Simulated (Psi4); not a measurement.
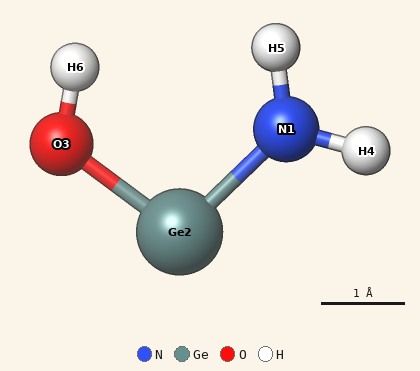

**Figure 1.** The structure (ball-and-stick view, seen on its broad side; atoms are numbered from 1 in the order of the input). Sticks mark near contacts. Bond lengths as drawn: Ge–N 1.83 Å, Ge–O 1.79 Å, H–N 1.01 Å and H–O 0.96 Å.

## GeNH$_{3}$O: single-point calculation

GeNH$_{3}$O, computed with PBE/def2-TZVPP, RKS, dispersion D4 (Psi4 1.11).

The geometry was optimised with PBE0/def2-TZVP.

The input (calc.py):
```python
import psi4

psi4.set_memory('3300 MB')
psi4.set_num_threads(2)
psi4.core.set_output_file('run.log', False)

with open('geh3no.xyz') as f:
    atoms = ''.join(f.readlines()[2:])
geom = psi4.geometry('0 1\n' + atoms + 'symmetry c1')

psi4.set_options({
    'basis': 'def2-TZVPP',
    'scf_type': 'df',
    'dft_radial_points': 99,
    'dft_spherical_points': 590,
})

e_tot, wfn = psi4.energy("pbe-d4", molecule=geom, return_wfn=True)
print('E =', round(e_tot, 9))
```

File geh3no.xyz:
```
6
GeH3NO
N     -0.832390     0.064510    -0.573480
Ge     0.517900    -1.144990    -0.329780
O      1.470520    -0.271120     0.912790
H     -1.576630    -0.111520    -1.230120
H     -0.947190     0.952600    -0.107530
H      1.129250     0.582980     1.191240
```

Run as:
```bash
python calc.py
```

Output:
```
=> Loading Basis Set <=

    Name: DEF2-TZVPP
    Role: ORBITAL
    Keyword: BASIS

   => PBE-D4(BJ,EEQ)ATM: Empirical Dispersion <=

        a1 =       0.385750
        a2 =       4.806885
       alp =      16.000000
        s6 =       1.000000
        s8 =       0.959481
        s9 =       1.000000
        ga =       3.000000
        gc =       2.000000
        wf =       6.000000

         ---------------------------------------------------------
                                   SCF
                              RKS Reference
                        2 Threads,   3147 MiB Core
         ---------------------------------------------------------

  ==> Geometry <==

    Molecular point group: c1
    Full point group: C1

    Geometry (in Angstrom), charge = 0, multiplicity = 1:

       Center              X                  Y                   Z               Mass
    ------------   -----------------  -----------------  -----------------  -----------------
         N           -1.288177493255     0.874635949354    -0.405579093676    14.003074004430
         GE           0.062112506745    -0.334864050646    -0.161879093676    73.921177761000
         O            1.014732506745     0.539005949354     1.080690906324    15.994914619570
         H           -2.032417493255     0.698605949354    -1.062219093676     1.007825032230
         H           -1.402977493255     1.762725949354     0.060370906324     1.007825032230
         H            0.673462506745     1.393105949354     1.359140906324     1.007825032230

  Running in c1 symmetry.

  Rotational constants: A =      0.46876  B =      0.25626  C =      0.16568 [cm^-1]
  Rotational constants: A =  14052.93352  B =   7682.41450  C =   4967.04539 [MHz]
  Nuclear repulsion =  187.955426792683596

  Charge       = 0
  Multiplicity = 1
  Electrons    = 50
  Nalpha       = 25
  Nbeta        = 25

  ==> Algorithm <==

  SCF Algorithm Type is DF.
  DIIS enabled.
  MOM disabled.
  Fractional occupation disabled.
  Guess Type is SAD.
  Energy threshold   = 1.00e-06
  Density threshold  = 1.00e-06
  Integral threshold = 1.00e-12

  ==> Primary Basis <==

  Basis Set: DEF2-TZVPP
    Blend: DEF2-TZVPP
    Number of shells: 56
    Number of basis functions: 152
    Number of Cartesian functions: 172
    Spherical Harmonics?: true
    Max angular momentum: 3

  ==> DFT Potential <==

   => LibXC <=

    Version 7.1.2

   => Composite Functional: PBE-D4BJEEQATM <=

    PBE GGA Exchange-Correlation Functional

    Deriv               =              1
    GGA                 =           TRUE
    Meta                =          FALSE

    Exchange Hybrid     =          FALSE
    MP2 Hybrid          =          FALSE

   => Exchange Functionals <=

    1.0000     XC_GGA_X_PBE

   => Correlation Functionals <=

    1.0000     XC_GGA_C_PBE

   => LibXC Density Thresholds  <==

    XC_GGA_C_PBE:  1.00E-12
    XC_GGA_X_PBE:  1.00E-15

   => Molecular Quadrature <=

    Radial Scheme          =       TREUTLER
    Pruning Scheme         =           NONE
    Nuclear Scheme         =       TREUTLER

    Blocking Scheme        =         OCTREE
    BS radius alpha        =              1
    Pruning alpha          =              1
    Radial Points          =             99
    Spherical Points       =            590
    Total Points           =         333171
    Total Blocks           =           2426
    Max Points             =            256
    Max Functions          =            149
    Weights Tolerance      =       1.00E-15

   => Loading Basis Set <=

    Name: (DEF2-TZVPP AUX)
    Role: JKFIT
    Keyword: DF_BASIS_SCF

  ==> Integral Setup <==

  DFHelper Memory: AOs need 0.088 GiB; user supplied 1.207 GiB.
  SCF_SUBTYPE=INCORE selected. In-core MEM_DF algorithm will be used.
  Using in-core AOs.

  ==> MemDFJK: Density-Fitted J/K Matrices <==

    J tasked:                   Yes
    K tasked:                    No
    wK tasked:                   No
    Memory [MiB]:              1235
    Algorithm:                 Core
    Schwarz Cutoff:           1E-12
    Mask sparsity (%):       1.7832
    Fitting Condition:        1E-10

   => Auxiliary Basis Set <=

  Basis Set: (DEF2-TZVPP AUX)
    Blend: DEF2-UNIVERSAL-JKFIT
    Number of shells: 128
    Number of basis functions: 474
    Number of Cartesian functions: 617
    Spherical Harmonics?: true
    Max angular momentum: 5

  Cached 100.0% of DFT collocation blocks in 1.098 [GiB].

  Minimum eigenvalue in the overlap matrix is 1.0898697540E-03.
  Reciprocal condition number of the overlap matrix is 1.7161837860E-04.
    Using symmetric orthogonalization.

  ==> Pre-Iterations <==

  SCF Guess: Superposition of Atomic Densities via on-the-fly atomic UHF (no occupation information).

   -------------------------
    Irrep   Nso     Nmo
   -------------------------
     A        152     152
   -------------------------
    Total     152     152
   -------------------------

  ==> Iterations <==

                           Total Energy        Delta E     RMS |[F,P]|

   @DF-RKS iter SAD: -2204.96013269948116   -2.20496e+03   0.00000e+00
   @DF-RKS iter   1: -2206.70310324145794   -1.74297e+00   2.08292e-02 DIIS/ADIIS
   @DF-RKS iter   2: -2199.17679248408103    7.52631e+00   5.18871e-02 DIIS/ADIIS
   @DF-RKS iter   3: -2208.26999141622628   -9.09320e+00   6.17824e-03 DIIS/ADIIS
   @DF-RKS iter   4: -2208.34950087802235   -7.95095e-02   3.13287e-03 DIIS/ADIIS
   @DF-RKS iter   5: -2208.43263751900395   -8.31366e-02   4.72591e-04 DIIS/ADIIS
   @DF-RKS iter   6: -2208.43454208180265   -1.90456e-03   1.09089e-04 DIIS/ADIIS
   @DF-RKS iter   7: -2208.43461880486529   -7.67231e-05   7.01565e-05 DIIS
   @DF-RKS iter   8: -2208.43466899367786   -5.01888e-05   1.69562e-05 DIIS
   @DF-RKS iter   9: -2208.43467151490995   -2.52123e-06   1.88938e-06 DIIS
   @DF-RKS iter  10: -2208.43467156405313   -4.91432e-08   3.76361e-07 DIIS
  Energy and wave function converged.

  ==> Post-Iterations <==

   Electrons on quadrature grid:
      Ntotal   =   49.9999999532 ; deviation = -4.681e-08

    Orbital Energies [Eh]
    ---------------------

    Doubly Occupied:

       1A   -397.049774     2A    -49.153827     3A    -43.768903
       4A    -43.767046     5A    -43.765824     6A    -18.738324
       7A    -13.975238     8A     -5.958444     9A     -4.178123
      10A     -4.173629    11A     -4.169152    12A     -1.085569
      13A     -1.081629    14A     -1.081393    15A     -1.078151
      16A     -1.074932    17A     -0.886090    18A     -0.767630
      19A     -0.485227    20A     -0.446800    21A     -0.409947
      22A     -0.286636    23A     -0.281714    24A     -0.232770
      25A     -0.228747

    Virtual:

      26A     -0.066705    27A     -0.003280    28A     -0.003001
      29A      0.057902    30A      0.078019    31A      0.097375
      32A      0.203687    33A      0.225046    34A      0.236651
      35A      0.243092    36A      0.245558    37A      0.288412
      38A      0.288975    39A      0.306226    40A      0.359630
      41A      0.366878    42A      0.378509    43A      0.401213
      44A      0.428398    45A      0.438215    46A      0.487874
      47A      0.517735    48A      0.531313    49A      0.581553
      50A      0.591175    51A      0.620676    52A      0.720439
      53A      0.740957    54A      0.784941    55A      0.812941
      56A      0.850238    57A      0.875780    58A      0.905641
      59A      0.928113    60A      0.956855    61A      0.972180
      62A      1.003986    63A      1.057234    64A      1.077232
      65A      1.092187    66A      1.130001    67A      1.136740
      68A      1.206245    69A      1.222413    70A      1.266299
      71A      1.288782    72A      1.369682    73A      1.412123
      74A      1.522034    75A      1.526827    76A      1.596883
      77A      1.612750    78A      1.739334    79A      1.837999
      80A      1.859350    81A      1.873071    82A      1.962474
      83A      2.059138    84A      2.075489    85A      2.325797
      86A      2.362270    87A      2.450720    88A      2.469477
      89A      2.518791    90A      2.592072    91A      2.637725
      92A      2.664305    93A      2.677475    94A      2.808229
      95A      2.840946    96A      2.876379    97A      3.035631
      98A      3.047300    99A      3.090677   100A      3.193751
     101A      3.204127   102A      3.214828   103A      3.256199
     104A      3.311633   105A      3.366300   106A      3.420747
     107A      3.486940   108A      3.528503   109A      3.666685
     110A      3.693832   111A      3.726135   112A      3.757175
     113A      3.813117   114A      3.872040   115A      3.902418
     116A      3.940004   117A      4.004151   118A      4.095627
     119A      4.129557   120A      4.211795   121A      4.227269
     122A      4.361250   123A      4.377421   124A      4.441294
     125A      4.565031   126A      4.651610   127A      4.769481
     128A      4.784854   129A      4.831800   130A      5.091086
     131A      5.106100   132A      5.188797   133A      5.337903
     134A      5.386042   135A      5.410851   136A      5.482995
     137A      5.549297   138A      5.589655   139A      5.819524
     140A      5.952264   141A      6.265908   142A      6.330230
     143A      6.350786   144A      6.375229   145A      6.413378
     146A      6.531293   147A      6.550352   148A      6.822014
     149A      7.057585   150A      7.246195   151A     32.133260
     152A     43.262430

    Final Occupation by Irrep:
              A
    DOCC [    25 ]
    NA   [    25 ]
    NB   [    25 ]

  @DF-RKS Final Energy: -2208.43467156405313

   => Energetics <=

    Nuclear Repulsion Energy =            187.9554267926835962
    One-Electron Energy =               -3449.7136729881785868
    Two-Electron Energy =                1148.5470080116888312
    DFT Exchange-Correlation Energy =     -95.2199417047058603
    Empirical Dispersion Energy =          -0.0034916755411951
    VV10 Nonlocal Energy =                  0.0000000000000000
    Total Energy =                      -2208.4346715640531329

Computation Completed

Properties will be evaluated at   0.000000,   0.000000,   0.000000 [a0]

Properties computed using the SCF density matrix

 Multipole Moments:

 ------------------------------------------------------------------------------------
     Multipole            Electronic (a.u.)      Nuclear  (a.u.)        Total (a.u.)
 ------------------------------------------------------------------------------------

 L = 1.  Multiply by 2.5417464519 to convert [e a0] to [Debye]
 Dipole X            :          2.3695903           -3.1628623           -0.7932720
 Dipole Y            :         -6.1443297            6.7525347            0.6082050
 Dipole Z            :         -2.0654068            1.8588014           -0.2066054
 Magnitude           :                                                    1.0207250

 ------------------------------------------------------------------------------------

	total time  =         13 seconds =       0.22 minutes
```

Standard output:
```
E = -2208.434671564
```

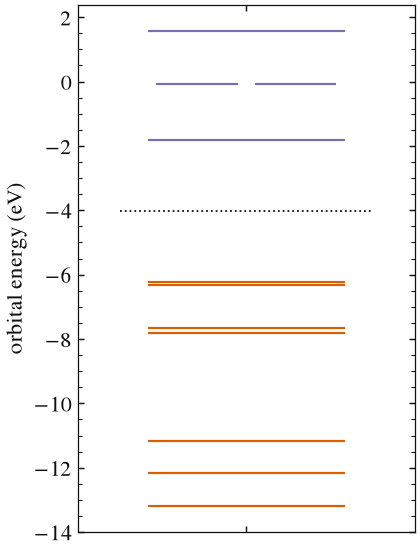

**Figure 2.** Orbital energies near the frontier; the dotted line parts filled from empty levels, and levels within 0.02 eV of each other stand side by side. Highest filled −6.22 eV, lowest empty −1.82 eV, 4.40 eV apart.

Key numbers:

```csv
quantity,value
outcome,converged
total energy,−2208.434672 hartree
dispersion energy,−0.003492 hartree
basis functions,152
HOMO,−6.22 eV
LUMO,−1.82 eV
dipole moment,2.59 D
hardware,"2 threads of AMD EPYC (Zen 3), 192 GiB of memory available, shared host"
wall time,14 s (CPU time 41 s)
peak memory,1.5 GiB
```
